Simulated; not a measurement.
# Relaxation around Y on the Ga site in GaN

Y on the Ga site in GaN, a crystal with space group F4̄3m: charge state −1, in a supercell of 54 atoms whose total spin moment was set to 1 μB. The atoms were relaxed with r²SCAN.

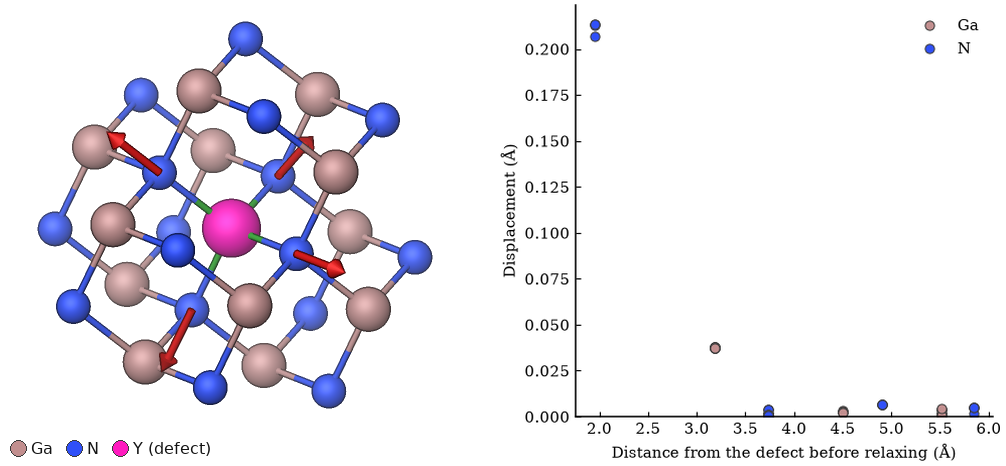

Left: the surroundings of the defect before relaxing, with arrows 7 times as long as the displacements. Right: how far each other atom moves.

The nearest neighbours of the Y atom are four N. Their distance from it grows from 1.95 to 2.16 Å on average. The largest displacement of another atom is 0.21 Å; beyond 4.8 Å, half the shortest distance between a defect and its periodic image, no atom moves by more than 0.01 Å.

Measured cost: 15 min on 4 threads of Arm Neoverse V1, shared host (relaxation of atoms, r2SCAN, spin-polarised, YGa26N27, 54 atoms, charge -1, k-mesh 2×2×2, cutoff 500 eV).
